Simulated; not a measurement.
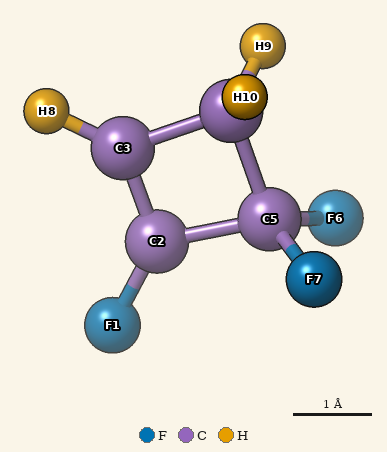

C4H3F3, before the relaxation. A ball-and-stick model, seen at a tilt.

The start comes from PBE-D4/def2-SVP.

These are results of an electronic-structure code, RKS PBE0-D4/def2-TZVP, not measurements.

Input file:
```yaml
crystal:
  periodic: [false, false, false]
  atoms:
    - {symbol: F, position_ang: [-1.912320, -1.502318, 0.089482]}
    - {symbol: C, position_ang: [-0.802722, -0.779049, 0.091820]}
    - {symbol: C, position_ang: [0.467669, -0.991291, 0.492645]}
    - {symbol: C, position_ang: [0.926144, 0.406073, 0.072954]}
    - {symbol: C, position_ang: [-0.548661, 0.636228, -0.384656]}
    - {symbol: F, position_ang: [-1.217732, 1.621313, 0.277371]}
    - {symbol: F, position_ang: [-0.719481, 0.863424, -1.717164]}
    - {symbol: H, position_ang: [0.995586, -1.837846, 0.950184]}
    - {symbol: H, position_ang: [1.240688, 1.083436, 0.893129]}
    - {symbol: H, position_ang: [1.653930, 0.448731, -0.762865]}
basis:
  gaussian: {orbitals: def2-TZVP}
hamiltonian: {xc: pbe0, dispersion: d4}
relax: {f_tol: 0.005, max_steps: 150}
```

What does the optimiser find from here?

The energy falls by 4.91 kJ/mol in 4 geometry steps. The largest force component goes from 0.81 to 0.0041 eV/Å. The atom that moves furthest after the best rigid fit is H8 (0.029 Å). By element the largest moves are H 0.029 Å, F 0.027 Å, C 0.016 Å. Near-neighbour distances that change, for instance: C2–C3 1.349 → 1.327 Å, C4–H10 1.109 → 1.091 Å, C3–H8 1.098 → 1.080 Å, C2–C5 1.515 → 1.499 Å. The run took roughly 60 core-seconds on a shared host.

History of the run:

```json
{"step": "0", "E − E(0), kJ/mol": "0.00", "largest force component, eV/Å": "0.8098"}
{"step": "1", "E − E(0), kJ/mol": "-4.44", "largest force component, eV/Å": "0.2357"}
{"step": "2", "E − E(0), kJ/mol": "-4.90", "largest force component, eV/Å": "0.0151"}
{"step": "3", "E − E(0), kJ/mol": "-4.90", "largest force component, eV/Å": "0.0073"}
{"step": "4", "E − E(0), kJ/mol": "-4.91", "largest force component, eV/Å": "0.0041"}
```

Final geometry:

```xyz
10

F    -1.8906   -1.4860    0.0900
C    -0.7887   -0.7725    0.0936
C     0.4612   -0.9837    0.4876
C     0.9200    0.4058    0.0716
C    -0.5422    0.6287   -0.3798
F    -1.2084    1.6064    0.2701
F    -0.7156    0.8550   -1.6990
H     0.9813   -1.8169    0.9364
H     1.2288    1.0679    0.8823
H     1.6373    0.4440   -0.7499
```
